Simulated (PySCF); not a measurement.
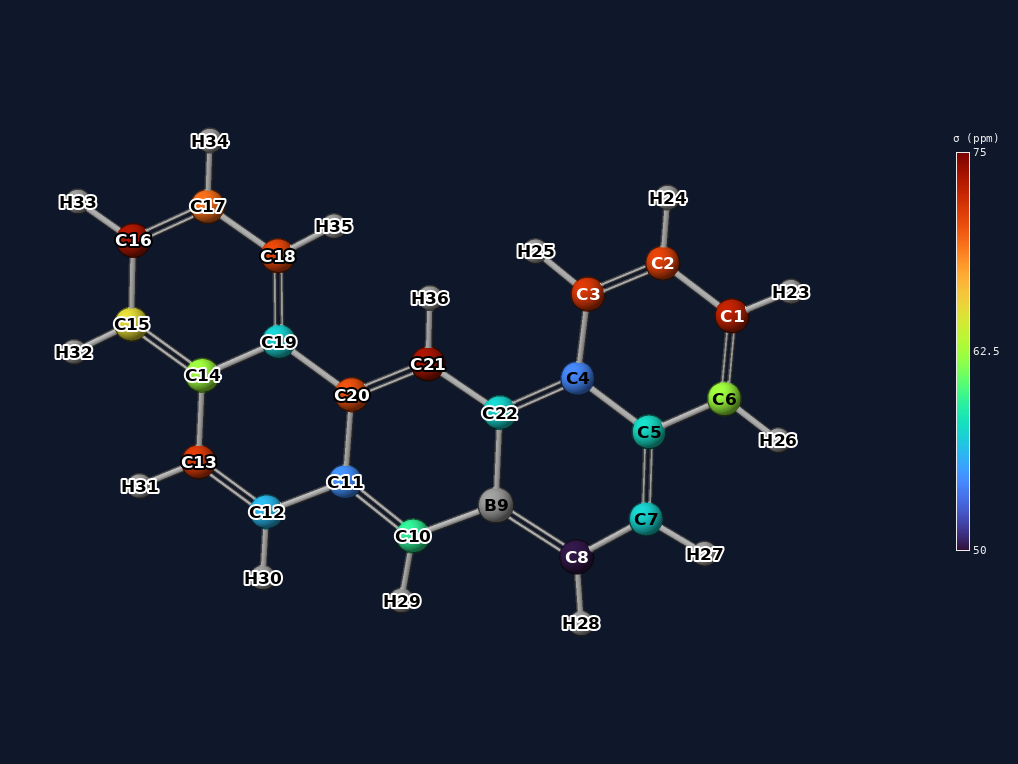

Atoms are coloured by their isotropic NMR shieldings (C only, the others grey). State: charge −1, singlet. Computed geometry: GFN2-xTB optimisation. No frequency run is at hand to confirm it as a minimum. Method: GIAO KT3/pcSseg-1 NMR shielding, non-relativistic, gas phase (PySCF 2.14.0).

List the isotropic NMR shieldings of the C atoms.

| atom | σ (ppm) |
| --- | --- |
| C1 | 72.6 |
| C2 | 70.9 |
| C3 | 71.5 |
| C4 | 54.3 |
| C5 | 57.8 |
| C6 | 62.4 |
| C7 | 57.3 |
| C8 | 50.3 |
| C10 | 59.4 |
| C11 | 54.7 |
| C12 | 56.2 |
| C13 | 71.3 |
| C14 | 62.3 |
| C15 | 65.1 |
| C16 | 73.3 |
| C17 | 69.3 |
| C18 | 70.8 |
| C19 | 57.2 |
| C20 | 70.4 |
| C21 | 73.4 |
| C22 | 57.5 |

The geometry is semi-empirical. Around B such bond lengths and angles can be off by a tenth of an ångström or more and by several degrees, and values that hang on the shape move with them.

Timing: the KT3/pcSseg-1 NMR shielding run behind this (36 atoms in its input) took 37 s on one thread of Intel Xeon 6975P-C, with a peak memory of 0.68 GiB. The host was shared, so the time is rough.
